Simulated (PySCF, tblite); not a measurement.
# C₄H₄S: diradical character

What do calculations give for the diradical character of C₄H₄S (`CSC1=C[C]1`)?

Programs: tblite 0.8.0 and PySCF 2.14.0, with routines of our own; each step states its level. All values are computed. Atoms count from 0.

### 1 The system as given

9 atoms, charge 0, high-spin multiplicity 3; geometry from: distance geometry.

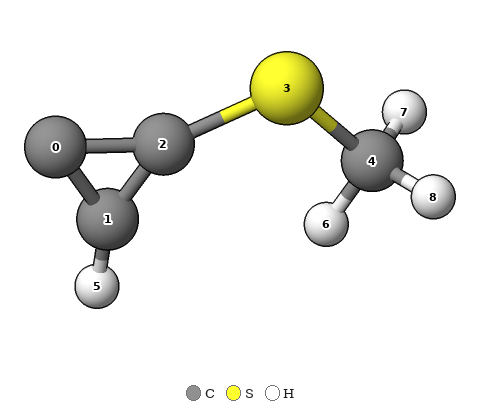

The starting geometry (carbon grey, sulfur yellow, hydrogen white).

### 2 Optimising the geometry with GFN2-xTB, multiplicity 3

The job: settings as JSON, then the geometry in Å.

```
{"job": {"kind": "relax", "method": "GFN2-xTB"}, "charge": 0, "multiplicity": 3}
C      2.632300    -0.612900     0.738800
C      1.725300     0.571500     0.767400
C      1.226000    -0.563200     0.260300
S     -0.216300    -1.339600    -0.472500
C     -1.561600    -0.122800    -0.587400
H      1.656400     1.620500     1.050200
H     -1.156300     0.828500    -0.151300
H     -1.876800    -0.007200    -1.633900
H     -2.429100    -0.374700     0.028300
```

On the command line:

```sh
> OMP_NUM_THREADS=1 python exch_run.py task.json out
```

The driver reads the jobs from task.json and runs them one after another.

The program printed:

```text
step      E/eV     max force
  0    -367.84982    2.348
  1    -368.04169    2.430
  2    -368.31086    1.938
  3    -367.93333    7.833
  4    -368.51185    1.470
  5    -368.62779    1.705
  6    -368.32073    8.454
  7    -368.85754    1.319
  8    -368.89237    1.009
  9    -368.92328    0.509
 10    -368.92786    0.216
 11    -368.93108    0.231
 12    -368.93478    0.303
 13    -368.94513    0.531
 14    -368.96305    0.705
 15    -368.97524    0.629
 16    -368.99155    0.410
 17    -369.01119    0.432
 18    -369.02027    0.470
 19    -369.03817    0.417
 20    -369.04714    0.312
 21    -369.05346    0.300
 22    -369.05896    0.317
 23    -369.06411    0.260
 24    -369.07511    0.236
 25    -369.07682    0.160
 26    -369.07916    0.163
 27    -369.08145    0.285
 28    -369.08677    0.519
 29    -369.09317    0.638
 30    -369.10328    0.574
 31    -369.11527    0.332
 32    -369.12859    0.423
 33    -369.14582    0.474
 34    -369.14546    0.787
 35    -369.15630    0.588
 36    -369.16217    0.585
 37    -369.16647    0.265
 38    -369.17024    0.250
 39    -369.17983    0.494
 40    -369.13750    1.485
 41    -369.19123    0.910
 42    -369.20411    0.406
 43    -369.21458    0.548
 44    -369.22119    0.280
 45    -369.23239    0.256
 46    -369.24534    0.294
 47    -369.25801    0.411
 48    -369.27126    0.514
 49    -369.28568    0.567
 50    -369.30135    0.787
 51    -369.31051    1.122
 52    -369.34255    0.544
 53    -369.35748    0.544
 54    -369.37363    0.359
 55    -369.38709    0.449
 56    -369.39901    0.373
 57    -369.40657    0.160
 58    -369.40813    0.098
 59    -369.40871    0.152
 60    -369.40907    0.133
 61    -369.40933    0.077
 62    -369.40954    0.049
 63    -369.40965    0.036
 64    -369.40970    0.030
 65    -369.40975    0.031
 66    -369.40982    0.027
 67    -369.40988    0.024
 68    -369.40992    0.016
```

Step by step: (not every step is listed) (the energy doesn't fall at every step)

| step | energy from step 0 (eV) | largest force (eV/Å) |
| --- | --- | --- |
| 0 | 0.0000 | 2.3481 |
| 1 | -0.1919 | 2.4298 |
| 2 | -0.4610 | 1.9380 |
| 3 | -0.0835 | 7.8333 |
| 4 | -0.6620 | 1.4705 |
| 5 | -0.7780 | 1.7053 |
| 6 | -0.4709 | 8.4538 |
| 7 | -1.0077 | 1.3187 |
| 8 | -1.0426 | 1.0090 |
| 13 | -1.0953 | 0.5309 |
| 18 | -1.1704 | 0.4696 |
| 23 | -1.2143 | 0.2599 |
| 28 | -1.2369 | 0.5187 |
| 33 | -1.2960 | 0.4744 |
| 38 | -1.3204 | 0.2499 |
| 43 | -1.3648 | 0.5477 |
| 48 | -1.4214 | 0.5138 |
| 53 | -1.5077 | 0.5439 |
| 58 | -1.5583 | 0.0976 |
| 63 | -1.5598 | 0.0362 |
| 64 | -1.5599 | 0.0300 |
| 65 | -1.5599 | 0.0310 |
| 66 | -1.5600 | 0.0269 |
| 67 | -1.5601 | 0.0239 |
| 68 | -1.5601 | 0.0163 |

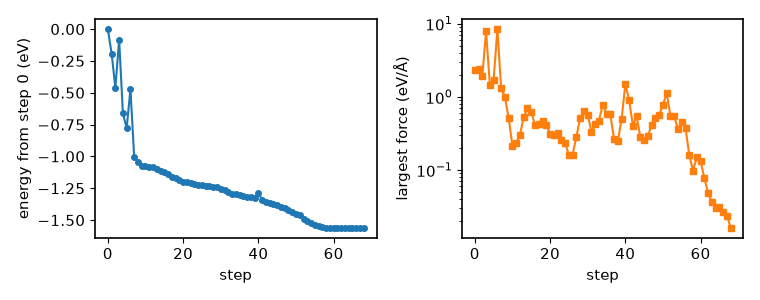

Energy and largest force along the relaxation.

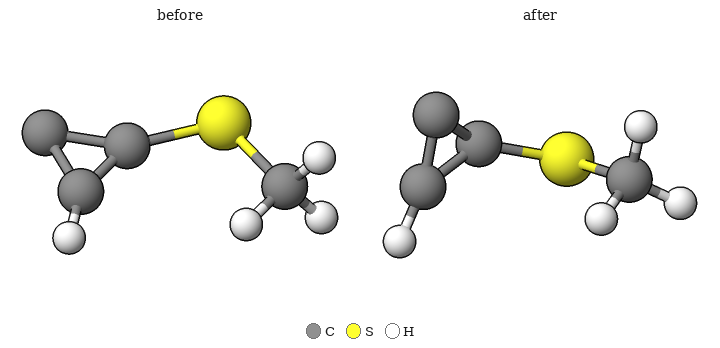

Before and after, at one scale.

Close pairs (by a distance rule), those that changed most:

| bond | before (Å) | after (Å) | change (Å) |
| --- | --- | --- | --- |
| C0–C1 | 1.492 | 1.327 | -0.165 |
| C1–C2 | 1.339 | 1.502 | +0.162 |
| C2–S3 | 1.794 | 1.675 | -0.119 |
| S3–C4 | 1.818 | 1.864 | +0.046 |
| C4–H6 | 1.122 | 1.084 | -0.039 |
| C0–C2 | 1.486 | 1.455 | -0.031 |
| C1–H5 | 1.089 | 1.063 | -0.026 |
| C4–H7 | 1.099 | 1.083 | -0.016 |

The final coordinates are the input of the step that follows.

### 3 Relaxing the molecule at PBE0-D3(BJ)/def2-SVP, multiplicity 3

The job: settings as JSON, then the geometry in Å.

```
{"job": {"kind": "geom", "xc": "PBE0", "basis": "def2-SVP", "d3": "d3bj", "grid": 1, "mult": 3}, "charge": 0, "multiplicity": 3}
C      1.518945    -0.510738     1.440584
C      1.870605     0.553035     0.728777
C      1.279660    -0.626005     0.010210
S      0.071287    -0.849042    -1.128162
C     -1.519559    -0.118083    -0.489749
H      2.228840     1.535764     0.539393
H     -1.315469     0.859841    -0.069691
H     -2.182163    -0.046931    -1.343720
H     -1.925123    -0.785754     0.261901
```

The program printed:

```text
step   0  E = -552.23008716  max force = 0.024494
step   1  E = -552.23234886  max force = 0.007353
step   2  E = -552.23276741  max force = 0.005456
step   3  E = -552.23307431  max force = 0.002933
step   4  E = -552.23319853  max force = 0.002618
step   5  E = -552.23328555  max force = 0.001535
step   6  E = -552.23331805  max force = 0.001280
step   7  E = -552.23333836  max force = 0.000880
step   8  E = -552.23334777  max force = 0.000546
step   9  E = -552.23335226  max force = 0.000416
optimisation converged
```

Run time: 42 s. Hardware: 1 thread of Intel Xeon Platinum 8488C, shared host; peak memory 0.39 GiB.

Relaxation path:

| step | energy from step 0 (eV) | largest force component (eV/Å) |
| --- | --- | --- |
| 0 | 0.0000 | 1.2595 |
| 1 | -0.0615 | 0.3781 |
| 2 | -0.0729 | 0.2806 |
| 3 | -0.0813 | 0.1508 |
| 4 | -0.0847 | 0.1346 |
| 5 | -0.0870 | 0.0789 |
| 6 | -0.0879 | 0.0658 |
| 7 | -0.0885 | 0.0453 |
| 8 | -0.0887 | 0.0281 |
| 9 | -0.0888 | 0.0214 |

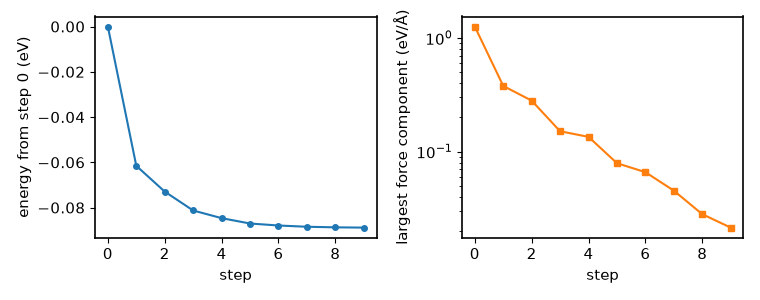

Energy and largest force along the relaxation.

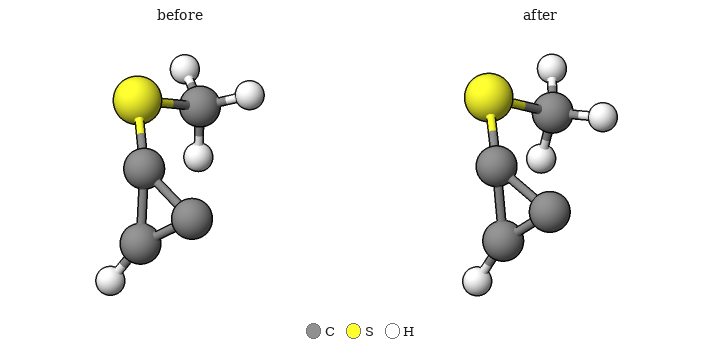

The geometry before (left) and after (right).

Close pairs (by a distance rule), those that changed most:

| bond | before (Å) | after (Å) | change (Å) |
| --- | --- | --- | --- |
| S3–C4 | 1.864 | 1.821 | -0.042 |
| C2–S3 | 1.675 | 1.713 | +0.038 |
| C1–H5 | 1.063 | 1.087 | +0.024 |
| C4–H7 | 1.083 | 1.099 | +0.016 |
| C4–H8 | 1.084 | 1.100 | +0.015 |
| C4–H6 | 1.084 | 1.099 | +0.015 |
| C0–C1 | 1.327 | 1.313 | -0.015 |
| C1–C2 | 1.502 | 1.511 | +0.009 |

The end geometry stands in the next job.

| at the end point | value |
| --- | --- |
| point group (found at 0.08 Å tolerance) | C1 |
| dipole moment (D) | n/a |
| ⟨S²⟩ | 2.009 |

### 4 Optimising the geometry at PBE0-D3(BJ)/def2-SVP, multiplicity 1 (broken symmetry allowed)

The job: settings as JSON, then the geometry in Å.

```
{"job": {"kind": "geom", "xc": "PBE0", "basis": "def2-SVP", "d3": "d3bj", "grid": 1, "mult": 1, "from_first": true, "bs": true}, "charge": 0, "multiplicity": 1}
C      1.402102    -0.611524     1.358309
C      1.702430     0.514464     0.754036
C      1.293861    -0.667818    -0.092716
S      0.059725    -0.855625    -1.266300
C     -1.389151    -0.088274    -0.473295
H      2.019628     1.549423     0.656160
H     -1.222144     0.984564    -0.303205
H     -2.233733    -0.221485    -1.163444
H     -1.605694    -0.591638     0.479998
```

The program printed:

```text
step   0  E = -552.23294991  max force = 0.059050
step   1  E = -552.25489633  max force = 0.095914
step   2  E = -552.28351336  max force = 0.038533
step   3  E = -552.29823846  max force = 0.047898
step   4  E = -552.30760781  max force = 0.036358
step   5  E = -552.31105600  max force = 0.027257
step   6  E = -552.31381178  max force = 0.026673
step   7  E = -552.31529214  max force = 0.023442
step   8  E = -552.31663324  max force = 0.015474
step   9  E = -552.31778044  max force = 0.008694
step  10  E = -552.31830944  max force = 0.002789
step  11  E = -552.31846496  max force = 0.001870
step  12  E = -552.31850541  max force = 0.000898
step  13  E = -552.31848553  max force = 0.002392
step  14  E = -552.31851915  max force = 0.000633
step  15  E = -552.31852238  max force = 0.000131
optimisation converged
```

It took 69 s on 1 thread of Intel Xeon Platinum 8488C, shared host; peak memory 0.39 GiB.

Relaxation path:

| step | energy from step 0 (eV) | largest force component (eV/Å) |
| --- | --- | --- |
| 0 | 0.0000 | 3.0365 |
| 1 | -0.5972 | 4.9321 |
| 2 | -1.3759 | 1.9814 |
| 3 | -1.7766 | 2.4630 |
| 4 | -2.0315 | 1.8696 |
| 5 | -2.1254 | 1.4016 |
| 6 | -2.2004 | 1.3716 |
| 7 | -2.2406 | 1.2054 |
| 8 | -2.2771 | 0.7957 |
| 9 | -2.3084 | 0.4471 |
| 10 | -2.3228 | 0.1434 |
| 11 | -2.3270 | 0.0962 |
| 12 | -2.3281 | 0.0462 |
| 13 | -2.3275 | 0.1230 |
| 14 | -2.3285 | 0.0326 |
| 15 | -2.3285 | 0.0067 |

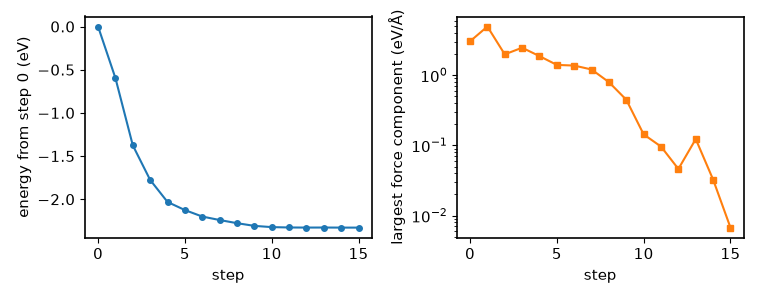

Energy and force, step by step.

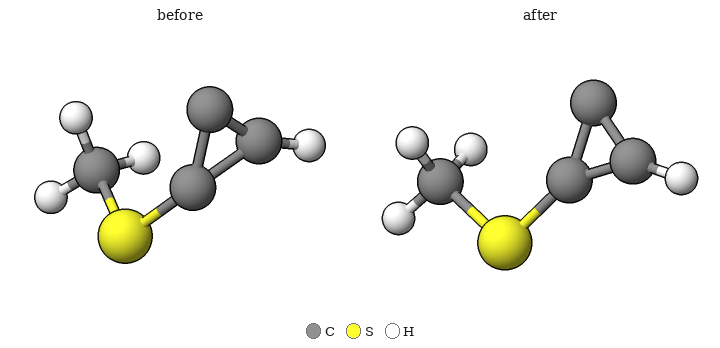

Before and after, at one scale.

Distances of close pairs at the start and the end, largest changes first:

| bond | before (Å) | after (Å) | change (Å) |
| --- | --- | --- | --- |
| C1–C2 | 1.511 | 1.341 | -0.169 |
| C0–C1 | 1.313 | 1.396 | +0.083 |
| C2–S3 | 1.713 | 1.682 | -0.032 |
| C0–C2 | 1.456 | 1.435 | -0.021 |
| S3–C4 | 1.821 | 1.814 | -0.007 |
| C1–H5 | 1.087 | 1.090 | +0.003 |
| C4–H8 | 1.100 | 1.098 | -0.002 |
| C4–H6 | 1.099 | 1.097 | -0.002 |

Where it ended (Å):

```
C     1.0029    0.4916    1.4786
C     2.1556    0.3742    0.6999
C     0.9875    0.1135    0.0942
S     0.0615   -0.3199   -1.2410
C    -1.6048   -0.2784   -0.5246
H     3.2413    0.4484    0.6379
H    -1.7948    0.7012   -0.0681
H    -2.3041   -0.4479   -1.3540
H    -1.7180   -1.0706    0.2265
```

| at the end point | value |
| --- | --- |
| point group (found at 0.08 Å tolerance) | C1 |
| dipole moment (D) | n/a |
| ⟨S²⟩ | 0.000 |

### 5 Diradical character: CASSCF and SC-NEVPT2/def2-SVP (2,2), geometry of multiplicity 3

Settings changed since step 4:

```diff
@@ -1,2 +1,2 @@
-{"job": {"kind": "geom", "xc": "PBE0", "basis": "def2-SVP", "d3": "d3bj", "grid": 1, "mult": 1, "from_first": true, "bs": true}, "charge": 0, "multiplicity": 1}
+{"job": {"kind": "cas", "basis": "def2-SVP", "active": "magnetic"}, "charge": 0, "high_spin_multiplicity": 3}
 C      1.402102    -0.611524     1.358309
```

Method: CASSCF and SC-NEVPT2/def2-SVP spin states, gas phase.

The program printed:

```text
start orbitals: natural orbitals of the high-spin HF determinant (converged)
active space: 2 electrons in 2 orbitals, 21 closed; orbitals optimised for multiplicities 3 1
macro   0  E = -550.8476833805  dE =  0.000e+00  |g| = 7.596e-02
macro   1  E = -550.8494884122  dE = -1.805e-03  |g| = 3.502e-02
macro   2  E = -550.8503859887  dE = -8.976e-04  |g| = 2.881e-02
macro   3  E = -550.8507176986  dE = -3.317e-04  |g| = 2.262e-02
macro   4  E = -550.8510739220  dE = -3.562e-04  |g| = 1.596e-02
macro   5  E = -550.8512253894  dE = -1.515e-04  |g| = 1.233e-02
macro   6  E = -550.8513274440  dE = -1.021e-04  |g| = 9.285e-03
macro   7  E = -550.8513808897  dE = -5.345e-05  |g| = 6.700e-03
macro   8  E = -550.8514156101  dE = -3.472e-05  |g| = 5.769e-03
macro   9  E = -550.8514358346  dE = -2.022e-05  |g| = 4.378e-03
macro  10  E = -550.8514478154  dE = -1.198e-05  |g| = 3.227e-03
macro  11  E = -550.8514540057  dE = -6.190e-06  |g| = 2.261e-03
macro  12  E = -550.8514566273  dE = -2.622e-06  |g| = 1.424e-03
macro  13  E = -550.8514576352  dE = -1.008e-06  |g| = 8.249e-04
macro  14  E = -550.8514579141  dE = -2.788e-07  |g| = 4.349e-04
macro  15  E = -550.8514579689  dE = -5.489e-08  |g| = 2.168e-04
CASSCF converged, mean energy = -550.8514579689
2S+1 = 3  root 0  E(CAS) = -550.85258877  E(NEVPT2) = -551.48672395  occupations 1.000 1.000
2S+1 = 1  root 0  E(CAS) = -550.85032717  E(NEVPT2) = -551.48940340  occupations 1.530 0.470
2S+1 = 1  root 1  E(CAS) = -550.73461470  E(NEVPT2) = -551.53884999  occupations 1.962 0.038
2S+1 = 1  root 2  E(CAS) = -550.57096792  E(NEVPT2) = -551.46530519  occupations 1.993 0.007
D(spin-spin) = 0.1532 cm-1, E/D = 0.174
D(spin-orbit) = -0.0199 cm-1, D(total) = 0.1557 cm-1, E/D = 0.204
```

Run time: 3.1 s. Hardware: 1 thread of Intel Xeon Platinum 8488C, shared host; peak memory 0.39 GiB.

J and the spin gap of this run are not to be taken as properties: root 1 of multiplicity 1 falls 31 kcal/mol below the states compared once NEVPT2 is added, so the orbitals were not made for the lowest state.

Mulliken spin populations of the high-spin state:

| atom | value (e) |
| --- | --- |
| C0 | 0.75 |
| C1 | 0.24 |
| C2 | 0.90 |
| S3 | 0.07 |
| C4 | 0.03 |
| H5 | 0.01 |
| H6 | 0.00 |
| H7 | 0.00 |
| H8 | 0.00 |

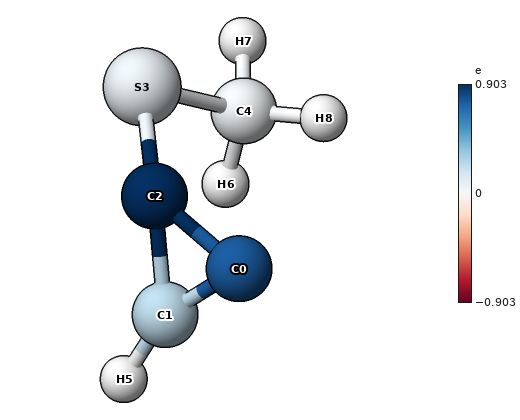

Mulliken spin populations of the high-spin state, as colours on the atoms.

The fields below are evaluated on a grid from the run's orbitals.

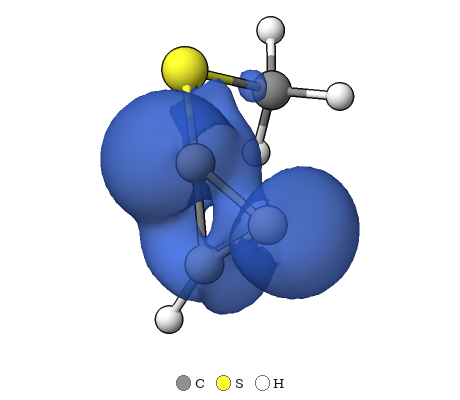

Spin density at ±0.04 e/Å³ (alpha excess blue, beta excess red).

### 6 Diradical character: CASSCF and SC-NEVPT2/def2-SVP (4,4), geometry of multiplicity 3

Settings changed since step 5:

```diff
@@ -1,2 +1,2 @@
-{"job": {"kind": "cas", "basis": "def2-SVP", "active": "magnetic"}, "charge": 0, "high_spin_multiplicity": 3}
+{"job": {"kind": "cas", "basis": "def2-SVP", "active": "natural", "max": 8, "thr": 0.006, "orbitals": "high"}, "charge": 0, "high_spin_multiplicity": 3}
 C      1.402102    -0.611524     1.358309
```

With the program's defaults for keys left out, this is: CASSCF and SC-NEVPT2/def2-SVP spin states, gas phase.

The program printed:

```text
start orbitals: natural orbitals of the high-spin HF determinant (converged)
active space: 4 electrons in 4 orbitals, 20 closed; orbitals optimised for multiplicities 3
macro   0  E = -550.8692896286  dE =  0.000e+00  |g| = 2.595e-02
macro   1  E = -550.8697725552  dE = -4.829e-04  |g| = 1.325e-02
macro   2  E = -550.8704957863  dE = -7.232e-04  |g| = 2.183e-02
macro   3  E = -550.8712270218  dE = -7.312e-04  |g| = 4.470e-02
macro   4  E = -550.8710913579  step rejected
macro   5  E = -550.8717452285  dE = -5.182e-04  |g| = 5.308e-02
macro   6  E = -550.8721507233  dE = -4.055e-04  |g| = 5.838e-02
macro   7  E = -550.8742347644  dE = -2.084e-03  |g| = 2.737e-02
macro   8  E = -550.8750685481  dE = -8.338e-04  |g| = 1.468e-02
macro   9  E = -550.8753191083  dE = -2.506e-04  |g| = 9.906e-03
macro  10  E = -550.8753592293  dE = -4.012e-05  |g| = 5.385e-03
macro  11  E = -550.8753728945  dE = -1.367e-05  |g| = 3.898e-03
macro  12  E = -550.8753747051  dE = -1.811e-06  |g| = 2.393e-03
macro  13  E = -550.8753757437  dE = -1.039e-06  |g| = 1.198e-03
macro  14  E = -550.8753761460  dE = -4.023e-07  |g| = 9.038e-04
macro  15  E = -550.8753762853  dE = -1.394e-07  |g| = 6.012e-04
macro  16  E = -550.8753763402  dE = -5.487e-08  |g| = 2.054e-04
CASSCF converged, mean energy = -550.8753763402
2S+1 = 3  root 0  E(CAS) = -550.87537634  E(NEVPT2) = -551.48183075  occupations 1.977 1.003 1.000 0.021
2S+1 = 3  root 1  E(CAS) = -550.61179806  E(NEVPT2) = -551.28024604  occupations 1.947 1.012 1.000 0.041
2S+1 = 1  root 0  E(CAS) = -550.86008933  E(NEVPT2) = -551.47083806  occupations 1.975 1.331 0.672 0.022
2S+1 = 1  root 1  E(CAS) = -550.80295051  E(NEVPT2) = -551.46853151  occupations 1.994 1.958 0.037 0.011
2S+1 = 1  root 2  E(CAS) = -550.66738934  E(NEVPT2) = -551.35013692  occupations 1.984 1.962 0.047 0.007
D(spin-spin) = 0.1938 cm-1, E/D = 0.165
D(spin-orbit) = 0.0870 cm-1, D(total) = 0.2369 cm-1, E/D = 0.088
```

Run time: 1.8 s. Hardware: 1 thread of Intel Xeon Platinum 8488C, shared host; peak memory 0.39 GiB.

J and the spin gap of this run are not to be taken as properties: the orbitals were optimised for multiplicity 3 alone, so the other state lies too high.

(Part 1 of 4 ends here.)
